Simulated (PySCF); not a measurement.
## PN: single-point calculation

PN (phosphorous nitride), computed with BHLYP/aug-cc-pVTZ, RKS (PySCF 2.14.0).

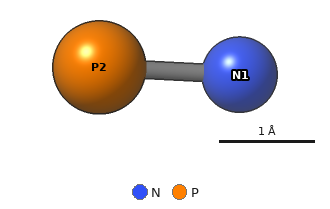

**Figure 1.** The structure (ball-and-stick view, seen at a tilt; atoms are numbered from 1 in the order of the input). Bond lengths as drawn: N–P 1.49 Å.

Input (job.py)
```python
from pyscf import gto, dft

mol = gto.M(
    atom='''
N      0.000000     0.000000     0.000000
P      0.000000     0.000000     2.817328
''',
    charge=0,
    max_memory=1860,
    verbose=3,
    unit='bohr',
    basis='aug-cc-pvtz',
    spin=0,
)

mf = dft.RKS(mol)
mf.xc = 'bhandhlyp'
mf.conv_tol = 1e-10
mf.grids.level = 5
mf.kernel()
if not mf.converged:
    mf = mf.newton().run(mf.mo_coeff, mf.mo_occ)

energy = mf.e_tot
print('E = %.10f Eh' % energy)
```

Run on 1 thread of Arm Neoverse V2, 24 GiB of memory available, shared host.

Launch command:
```bash
OMP_NUM_THREADS=1 python job.py
```

Output
```
converged SCF energy = -396.05880031715
E = -396.0588003172 Eh
```

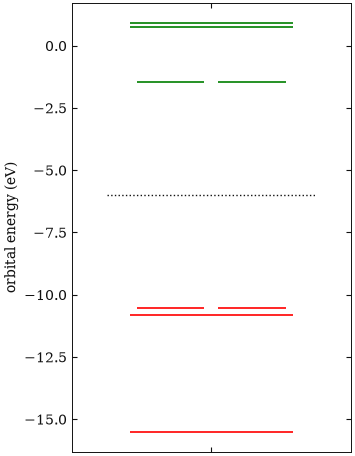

**Figure 2.** Orbital energies near the frontier; the dotted line parts filled from empty levels, and levels within 0.02 eV of each other stand side by side. Highest filled −10.51 eV, lowest empty −1.45 eV, 9.06 eV apart.

Results in brief

- outcome: converged
- total energy: −396.058800 hartree
- basis functions: 96
- HOMO: −10.51 eV
- LUMO: −1.45 eV
- dipole moment: 3.05 D
- wall time: 6 s
- peak memory: 0.44 GiB
